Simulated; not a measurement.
**ZnB2H: a trial structure relaxed**

Aim: relax a trial structure of ZnB2H and see where it ends.

Computed with an electronic-structure code (DFT PBE, scalar-relativistic, plane waves, PAW, unless a step's input says otherwise).

## Step 1: Starting point

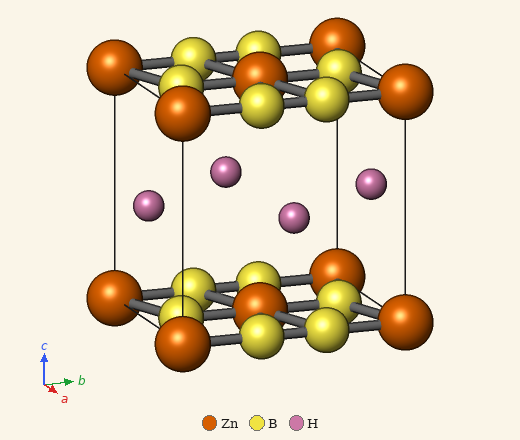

The starting structure, seen slightly off an axis (zinc orange, boron yellow, hydrogen pink). Atoms on the faces are drawn again on the opposite ones. The cell drawn here is the conventional one.

As a file:

```cif
data_structure
_symmetry_space_group_name_H-M 'Cmmm'
_symmetry_Int_Tables_number 65
_cell_length_a 3.6439
_cell_length_b 4.5311
_cell_length_c 4.5398
_cell_angle_alpha 90.000
_cell_angle_beta 90.000
_cell_angle_gamma 90.000
_cell_volume 74.96
loop_
_atom_site_label
_atom_site_type_symbol
_atom_site_symmetry_multiplicity
_atom_site_Wyckoff_symbol
_atom_site_fract_x
_atom_site_fract_y
_atom_site_fract_z
_atom_site_occupancy
Zn1 Zn 2 a 0.00000 0.00000 0.00000 1
B1 B 4 i 0.50000 0.14593 0.00000 1
H1 H 2 c 0.50000 0.00000 0.50000 1
```

The cell is invented: random cell by space group and Wyckoff sites (Cmmm, No. 65). Lengths come from tabulated atomic sizes and are only a guess.

## Step 2: The guess as it stands, on a coarse mesh

File input.yaml:

```yaml
crystal:
  lattice:
    - [1.82194336, -2.26553915, 0.0]
    - [1.82194336, 2.26553915, 0.0]
    - [0.0, 0.0, 4.53984939]
  atoms:
    - { symbol: Zn, position: [0.0, 0.0, 0.0] }
    - { symbol: B, position: [0.35407087, 0.64592913, 0.0] }
    - { symbol: B, position: [0.64592913, 0.35407087, 0.0] }
    - { symbol: H, position: [0.5, 0.5, 0.5] }
basis:
  ecutwfc: 420
kpoints:
  mp_grid: { grid: [6, 6, 4] }
hamiltonian:
  xc: pbe
scf:
  occupations: { method: gaussian, width: 0.1 }
  lower_state_search: "off"
output:
  forces: true
  stress: true
  eigenvalues: true
```

On the command line:

```console
> dft run input.yaml --threads 1 --pin off --max-ram 2560MiB --backend cpu --events-out ev --progress --plain --runs-dir out
```

Standard output (excerpt; [...] marks lines left out):

```text
[...]
SCF converged after 7 iterations
Free energy (F): -3636.123697 eV
[...]
E sigma→0 (E₀):  -3636.122630 eV
Entropy (-TS):   -0.002134 eV (-0.533 meV/atom)
Fermi energy:    7.636996 eV
[...]
--- Forces (eV/Å), atoms counted from 1 ---
  atom   1  Zn     0.00000000     0.00000000     0.00000000
  atom   2  B      0.00000000     0.87712376     0.00000000
  atom   3  B      0.00000000    -0.87712376     0.00000000
  atom   4  H      0.00000000     0.00000000     0.00000000
[...]
--- Stress (GPa, compression-positive) ---
       38.052109       0.000000       0.000000
        0.000000     239.586154       0.000000
        0.000000       0.000000      -9.750004
  P = ⅓ Tr σ = 89.2961 GPa (892.961 kbar)
--- Band table (eV; the first three rows and the last of 39) ---
  k-point 0: bands = ["-7.7724", "-4.3918", "-4.2950", "-2.4616", "-1.9885", "-1.8272", "1.7449", "5.0029", "6.2967", "7.1100", "8.5783", "9.4694", "16.3326", "18.4331"]
[...]
```

It took 3 s on 1 thread of Intel Xeon at 2.50GHz (Skylake/Cascade Lake), shared host; peak memory 0.32 GiB.

Read-out: pressure 89.3 GPa, largest force 0.88 eV/Å, gap on this mesh none (metal). A guess like this is first relaxed loosely on the coarse mesh.

(Part 1 of 3 ends here.)
